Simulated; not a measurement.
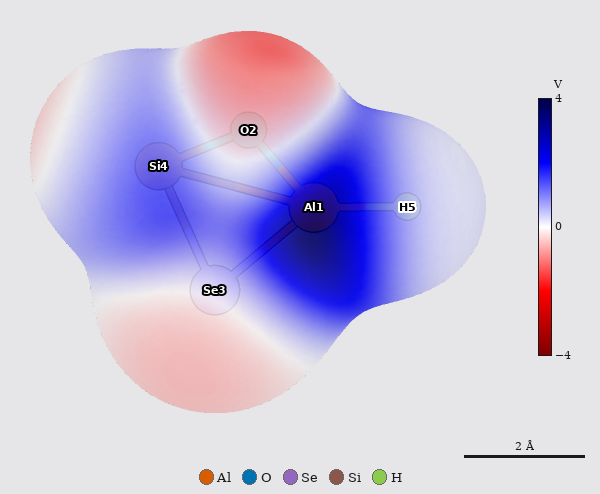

The picture shows: AlHOSeSi. The molecular electrostatic potential painted on the density surface at 0.002 e/bohr³, seen at a tilt; red is negative and blue positive.

Geometry: B3LYP-D3(BJ)/def2-SVP.

Method: isolated molecule in a Gaussian basis; Kohn-Sham density functional theory, functional PBE0.

Input file:

```
crystal:
  periodic: [false, false, false]
  atoms:
    - {symbol: Al, position_ang: [-2.719539, -0.352771, 0.260550]}
    - {symbol: O, position_ang: [-1.814988, -0.895539, -1.147528]}
    - {symbol: Se, position_ang: [-4.728677, -0.136843, -0.850986]}
    - {symbol: Si, position_ang: [-2.982127, -0.901606, -2.354316]}
    - {symbol: H, position_ang: [-2.128256, -0.156009, 1.701511]}
basis:
  gaussian:
    orbitals: def2-TZVPD
total_charge: 0
hamiltonian:
  xc: pbe0
output: {forces: true, orbitals: {seedname: orbitals}}
```

Run with:

```sh
dft run input.yaml --threads 2 --pin off --max-ram 4350MiB --events-out events.jsonl --progress --plain --runs-dir runs
```

Q: Which sites attract a positive test charge, and which a negative one?

A: A positive charge is drawn to the negative regions and a negative charge to the positive ones. The most negative region (about −1.2 V, or −28 kcal/mol for a unit charge) lies over O2, the most positive (about +3.6 V, or +83 kcal/mol for a unit charge) over Al1. O2 is a likely acceptor of a hydrogen bond.

Q: What dipole moment does the calculation give?

A: Its dipole moment is 1.15 D.

Run time: the run behind this (5 atoms in its input) needed 8.7 s (wall time) on 2 threads of AMD EPYC 7R43 (Zen 3). The host was shared with other jobs. The program was a development build.
